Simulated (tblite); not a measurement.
Run report: C5H9AlS, frequency calculation

The run: frequency calculation of C5H9AlS. Method and program: GFN2-xTB harmonic vibrations, gas phase (tblite 0.8.0).

It belongs to a series of runs on one base structure; here: H on C replaced by ethynyl.

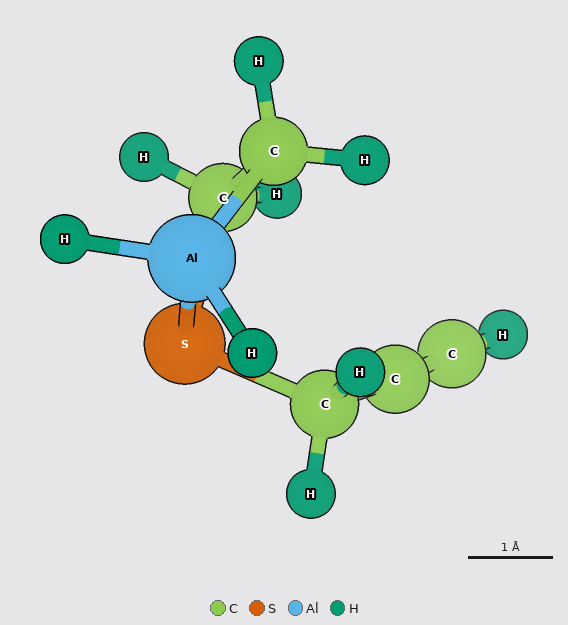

The structure as given in the input (ball-and-stick view, seen at a tilt). Sticks mark near contacts.

Summary

```json
{"quantity": "outcome", "value": "converged"}
{"quantity": "total energy", "value": "−531.4900 eV"}
{"quantity": "zero-point energy", "value": "70.7470 kcal/mol"}
{"quantity": "hardware", "value": "1 CPU thread, shared host"}
{"quantity": "wall time", "value": "0.98 s"}
{"quantity": "peak memory", "value": "0.18 GiB"}
```

The input
```
{"job": {"kind": "ir", "xc": "GFN2-xTB", "basis": "xTB"}, "charge": 0, "multiplicity": 1}
C      2.607313     0.235238     1.658571
C      2.094295     0.304905     0.578520
C      1.416368     0.395564    -0.683992
S     -0.004700     1.560758    -0.611675
C     -0.936294     0.814357     0.773779
C     -1.468821    -0.563278     0.351640
Al    -1.543222    -0.127581    -1.626884
H      3.092129     0.167554     2.586213
H      1.039079    -0.585938    -1.001400
H      2.077471     0.798875    -1.452376
H     -0.273616     0.810037     1.640872
H     -1.747804     1.520227     0.953201
H     -0.743231    -1.332937     0.658923
H     -2.373105    -0.777155     0.935197
H     -0.581918    -0.781635    -2.665895
H     -2.661545     0.837435    -2.106105
```

The first line tells a small driver script what to run in tblite; the rest is the geometry in Å.

Launched with:
```bash
OMP_NUM_THREADS=1 python <driver script> task.json out
```

The program's output
```
mode    cm-1     km/mol
  1      43.9      0.75
  2     107.3      0.75
  3     140.9      1.49
  4     157.4      0.50
  5     232.1      0.66
  6     252.9      3.53
  7     292.4      9.51
  8     303.8      0.84
  9     361.3      5.17
 10     427.0      0.58
 11     430.1      3.36
 12     538.6    129.04
 13     583.4     90.42
 14     609.7    138.22
 15     639.6     30.59
 16     641.2    124.20
 17     678.7    106.55
 18     720.3     11.70
 19     758.5    420.46
 20     806.1      4.84
 21     866.7     10.70
 22     990.5     10.51
 23    1010.4      0.45
 24    1058.5      9.06
 25    1103.1     20.21
 26    1111.6      5.76
 27    1196.9      0.39
 28    1214.4      2.88
 29    1232.2     12.32
 30    1383.5      5.12
 31    1436.0      0.95
 32    1463.3      2.50
 33    1707.0    295.91
 34    1746.5    316.17
 35    2281.8      4.22
 36    2858.4     26.66
 37    2863.9     12.16
 38    2910.2     20.03
 39    2961.3     16.56
 40    2979.4      1.87
 41    2988.4     10.12
 42    3399.4     10.64
```

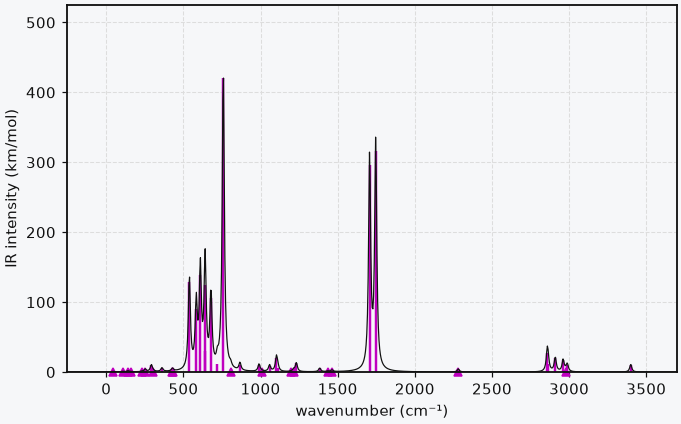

Harmonic infrared spectrum, unscaled: sticks (degenerate modes added up, dark ones marked on the axis) with a Lorentzian envelope of 16 cm⁻¹ full width, scaled to the tallest stick. 42 modes from 44 to 3399 cm⁻¹, none imaginary. The strongest line is at 758 cm⁻¹ (420 km/mol).

Hardware used: one thread of Arm Neoverse N1. The machine was shared with other jobs.
